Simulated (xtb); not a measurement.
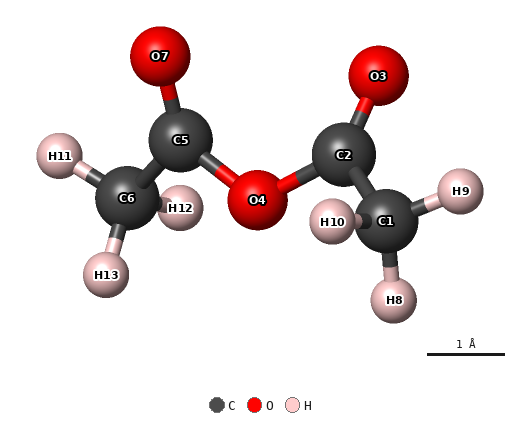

Fig. 1: The input geometry (ball-and-stick view, seen at a tilt; atoms are numbered from 1 in the order of the input).

## Run report: C₄H₆O₃, polarizability calculation

- system: C₄H₆O₃ (acetic anhydride), SMILES CC(=O)OC(C)=O
- method: PTB (xtb 6.7.1 later snapshot)

The geometry comes from this level: PBE0-D4/def2-TZVP.

**The input (struc.xyz)**
```
13
acetic anhydride
C      0.85796000    -0.72677000     2.09427000
C      0.91131000    -0.69211000     0.60324000
O      1.72018000    -1.21178000    -0.09431000
O     -0.17495000     0.00341000     0.10480000
C     -0.08227000     0.67594000    -1.09987000
C     -1.42066000     0.73764000    -1.75723000
O      0.92868000     1.16059000    -1.49230000
H     -0.13289000    -1.03718000     2.42955000
H      1.61934000    -1.40397000     2.47296000
H      1.03140000     0.28088000     2.47980000
H     -1.37611000     1.39913000    -2.61869000
H     -1.70756000    -0.26780000    -2.07475000
H     -2.17443000     1.08201000    -1.04746000
```

**File .CHRG**
```
0
```

**File .UHF**
```
0
```

Hardware: 1 thread of Arm Neoverse V1, 24 GiB of memory available, shared host.

Launch command:
```bash
xtb struc.xyz --alpha --ptb > struc.out 2> xtb.err
```

**Log**
```
* xtb version 6.7.1
   ID    Z sym.   atoms
    1    6 C      1, 2, 5, 6
    2    8 O      3, 4, 7
    3    1 H      8-13

           -------------------------------------------------
          |                Calculation Setup                |
           -------------------------------------------------

          program call               : xtb struc.xyz --alpha --ptb
          coordinate file            : struc.xyz
          omp threads                :                     1

           -------------------------------------------------
          |                      P T B                      |
           -------------------------------------------------

                              @@@ @

          ...................................................
          :                      SETUP                      :
          :.................................................:
          :  # atomic orbitals                 121          :
          :  # shells                           53          :
          :  # electrons                        40          :
          :  # open shells                       0          :
          :  max. iterations                     2          :
          :  Hamiltonian                       PTB          :
          :  PC potential                    false          :
          :  electronic temp.          300.0000000     K    :
          :  -> integral cutoff          0.2500000E+02      :
          :  verbosity level                     2          :
          ...................................................

          --- Calculation progress: ---
              1st iteration...
              2nd iteration...
          --- Two-step SCF done. ---

           -------------------------------------------------
          |                Property Printout                |
           -------------------------------------------------

    * Orbital Energies and Occupations

         #    Occupation            Energy/Eh            Energy/eV
      -------------------------------------------------------------
         1        2.0000           -1.3932236             -37.9115
       ...           ...                  ...                  ...
         8        2.0000           -0.6252081             -17.0128
         9        2.0000           -0.6206842             -16.8897
        10        2.0000           -0.5968296             -16.2406
        11        2.0000           -0.5604967             -15.2519
        12        2.0000           -0.5572974             -15.1648
        13        2.0000           -0.5364044             -14.5963
        14        2.0000           -0.5156580             -14.0318
        15        2.0000           -0.5089547             -13.8494
        16        2.0000           -0.5069998             -13.7962
        17        2.0000           -0.4819393             -13.1142
        18        2.0000           -0.4565529             -12.4234
        19        2.0000           -0.4286337             -11.6637
        20        2.0000           -0.3936326             -10.7113 (HOMO)
        21                          0.0559406               1.5222 (LUMO)
        22                          0.1138562               3.0982
        23                          0.1877203               5.1081
        24                          0.2110402               5.7427
        25                          0.2274416               6.1890
        26                          0.2654221               7.2225
        27                          0.2759482               7.5089
        28                          0.2911858               7.9236
        29                          0.2995449               8.1510
        30                          0.3273996               8.9090
        31                          0.3489853               9.4964
       ...                                ...                  ...
       121                        297.3901009            8092.3965
      -------------------------------------------------------------
                  HL-Gap            0.4495732 Eh           12.2335 eV
             Fermi-level            0.0000000 Eh            0.0000 eV

    * Atomic partial charges (q)     Shell populations (p)
    ------------------------------------------------------------------------------------
      #  sym   q                     1          2          3          4          5
    ------------------------------------------------------------------------------------
      1  C    -0.12828               0.54811    0.26825    2.24732    0.86383    0.20077
      2  C     0.03999               0.55402    0.22120    1.93528    0.58535    0.66417
      3  O    -0.11712               1.13326    0.39866    3.39687    1.12149    0.06684
      4  O    -0.04051               1.10135    0.33920    3.41002    1.08716    0.10278
      5  C     0.04005               0.55401    0.22120    1.93522    0.58536    0.66416
      6  C    -0.12836               0.54812    0.26825    2.24738    0.86385    0.20077
      7  O    -0.11699               1.13324    0.39865    3.39676    1.12149    0.06685
      8  H     0.07506               0.65670    0.12351    0.14472
      9  H     0.07245               0.66121    0.12532    0.14102
     10  H     0.07813               0.65396    0.12259    0.14533
     11  H     0.07244               0.66122    0.12531    0.14103
     12  H     0.07812               0.65396    0.12259    0.14534
     13  H     0.07503               0.65672    0.12352    0.14473
    ------------------------------------------------------------------------------------
      total:   0.00000

Wiberg/Mayer (AO) data.
largest (>0.10) Wiberg bond orders for each atom

 ---------------------------------------------------------------------------
     #   Z sym  total        # sym  WBO       # sym  WBO       # sym  WBO
 ---------------------------------------------------------------------------
     1   6      3.955 --     9      0.987     8      0.979    10      0.974
                             2      0.968
     2   6      3.991 --     3      1.975     4      1.038     1      0.968
     3   8      2.094 --     2      1.975
     4   8      2.231 --     2      1.038     5      1.038
     5   6      3.991 --     7      1.975     4      1.038     6      0.968
     6   6      3.955 --    11      0.987    13      0.979    12      0.974
                             5      0.968
     7   8      2.094 --     5      1.975
     8   1      1.004 --     1      0.979
     9   1      0.996 --     1      0.987
    10   1      1.004 --     1      0.974
    11   1      0.996 --     6      0.987
    12   1      1.004 --     6      0.974
    13   1      1.004 --     6      0.979
 ---------------------------------------------------------------------------

Topologies differ in total number of bonds
Writing topology from bond orders to xtbtopo.mol

 --------------------------------------
    Molecular dipole moment (a.u.)
    X        Y        Z
 --------------------------------------
   -1.4098   0.0272   0.8447
 --------------------------------------
    Total dipole moment (a.u. / Debye):
    1.6437   4.1779

 --------------------------------------
    Molecular quadrupole tensor: (a.u.)
         X         Y         Z
    X   -3.7082
    Y    0.8621   -0.7708
    Z   15.3997    0.9266    4.4789

 --------------------------------------
    Numerical polarizability tensor: (a.u.)
         X         Y         Z
    X   55.4872   -3.2977    1.1102
    Y   -3.2977   48.0810   -5.2884
    Z    1.1102   -5.2884   56.9191
 --------------------------------------
    Total isotropic dipole polarizability (a.u. / Å³):
   53.4958   7.9273

------------------------------------------------------------------------
------------------------------------------------------------------------
 total:
 *  cpu-time:     0 d,  0 h,  0 min,  0.067 sec
 * ratio c/w:     0.998 speedup
 SCF:
 *  cpu-time:     0 d,  0 h,  0 min,  0.066 sec
 * ratio c/w:     0.998 speedup
```

**Key numbers**

- outcome: converged
- electrons treated: 40
- HOMO: −10.71 eV
- LUMO: 1.52 eV
- dipole moment: 4.18 D
- peak memory: 0.076 GiB
